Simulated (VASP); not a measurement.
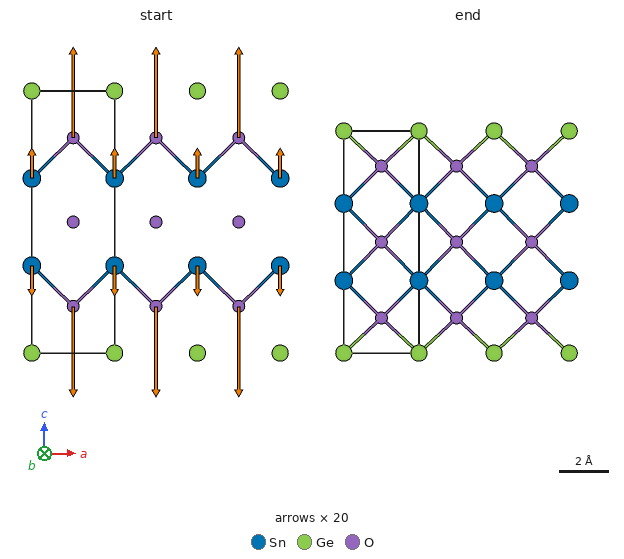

The structure of solid Sn2GeO3 (a generated structure, set up in P4/mmm) before (left) and after (right) a relaxation, at one scale. The orange arrows give the displacements (the part carried along by the change of the cell is left out), 20 times their true length.

The picture is a ball-and-stick view of the cell of the calculation, repeated 3 × 1 × 1 with one cell outlined, seen along the b axis.

The run lets cell and atoms move.

The calculation used Kohn-Sham DFT of a periodic cell, PBE, VASP PAW PBE potentials, recommended in VASP.

The input:
```
PREC = Normal ; ENCUT = 520
EDIFF = 1E-4 ; ISMEAR = 0
SIGMA = 0.15 ; LREAL = False
LASPH = True ; NELM = 60
ALGO = Fast ; ISIF = 3
LWAVE = False ; LCHARG = False
GGA = PE ; IBRION = 2
NSW = 24 ; EDIFFG = -0.08
KPAR = 2
```

Run as
```bash
cat potpaw_PBE.64/Sn_d/POTCAR potpaw_PBE.64/Ge_d/POTCAR potpaw_PBE.64/O/POTCAR > POTCAR
mpirun -np 2 vasp_std > vasp.out
```

### Summarise the run.

Over 7 geometry steps the energy falls by 2.870 eV per cell of the calculation. The largest force component goes from 0.18 to 0.079 eV/Å. Pressure: −16.22 GPa at the start and −0.15 GPa at the end. The largest moves relative to the cell, 0.19 Å, are those of O atoms. Largest moves by element: O 0.19 Å, Sn 0.06 Å. Ge stays in place. Cell: a = b 3.393 → 3.079 Å (−9.2 %), c 10.743 → 9.104 Å (−15.3 %). Volume −30.2 %. Among the contacts that change: Ge–O 3.073 → 2.610 Å, O–Sn 2.993 → 2.690 Å, O–Sn 2.919 → 2.663 Å. The space group stays P4/mmm (No. 123). The volume changes by over a tenth within one run on a fixed set of plane waves, so the end point should be relaxed again from the new cell.

Limits of the set-up: without a dispersion correction the spacing of layers or molecules that only dispersion holds together is unreliable.

The PBE cell relaxation behind this (6 atoms in its input) needed 85 s on 2 MPI ranks of Intel Xeon Platinum 8488C (Sapphire Rapids). The host was shared with other jobs.
